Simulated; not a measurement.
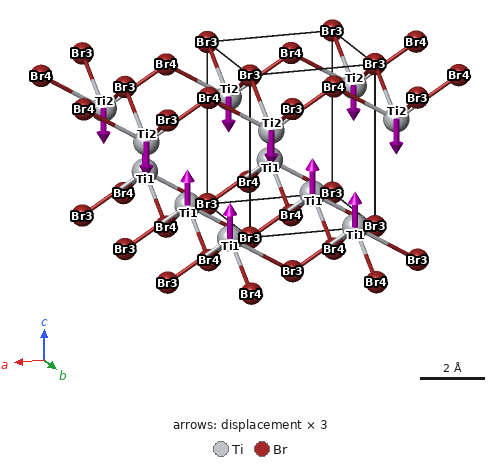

A relaxation of a crystal of TiBr (a generated structure, set up in P4/nmm) (coarse preliminary run). The starting structure is drawn; purple arrows show the displacements (the part carried along by the change of the cell is left out), magnified 3 times.

The picture is a ball-and-stick view of the cell of the calculation, repeated 2 × 2 × 1 with one cell outlined, seen from a free direction.

Level of theory: DFT PBE, scalar-relativistic, plane waves, PAW.

Input file:
```yaml
crystal:
  lattice:
    - [4.15424781, 0.0, 0.0]
    - [0.0, 4.15424781, 0.0]
    - [0.0, 0.0, 5.29402469]
  atoms:
    - { symbol: Ti, position: [0.5, 0.0, 0.2369], spin: 1.0 }
    - { symbol: Ti, position: [0.0, 0.5, 0.7631], spin: 1.0 }
    - { symbol: Br, position: [0.0, 0.0, 0.0] }
    - { symbol: Br, position: [0.5, 0.5, 0.0] }
basis:
  ecutwfc: 420
kpoints:
  mp_grid: { grid: [4, 4, 4] }
hamiltonian:
  xc: pbe
scf:
  occupations: { method: gaussian, width: 0.1 }
  lower_state_search: "off"
output:
  forces: true
  stress: true
  eigenvalues: true
  populations: true
magnetization:
  spin_polarized: true
relax:
  adjacent_minimum: "off"
  f_tol: 0.04
  max_steps: 70
  cell: { stress_tol: 0.4 }
```

Command:
```bash
dft run input.yaml --threads 1 --pin off --max-ram 2560MiB --backend cpu --events-out ev --progress --plain --runs-dir out
```

Question: Atoms of which element are displaced furthest, and by how much?

Answer: Titanium: up to 0.39 Å, against 0.00 Å for bromine.

Question: What did the optimiser do to the structure, and how much energy did it gain?

Answer: The energy falls by 529 meV per atom in 6 accepted moves (7 points after the start). The largest force component goes from 3.4 to 0.011 eV/Å. Pressure: 18.92 GPa at the start and 0.17 GPa at the end. The SCF was repeated once at an unchanged geometry on a basis and grid sized afresh for the cell, which shifted the energy by 2.7 meV per atom at most. The largest moves relative to the cell, 0.39 Å, are those of Ti1 and Ti2. Ti1 goes along +c. Br stays in place. The drawn cell changes as follows: a = b 4.154 → 4.650 Å (+11.9 %), c 5.294 → 4.438 Å (−16.2 %); the volume changes by +5.1 %. Near-neighbour distances that change, for instance: Br3–Br4 2.937 → 3.288 Å, Ti1–Br3 2.426 → 2.734 Å. The space group stays P4/nmm (No. 129). The run took 50 s on 1 thread of Arm Neoverse V2 (shared host), peak memory 0.4 GiB.

Limits of the set-up: the k-point mesh is coarse for a cell with partly filled bands; layers or molecules are held without a dispersion correction, so their spacing is unreliable.
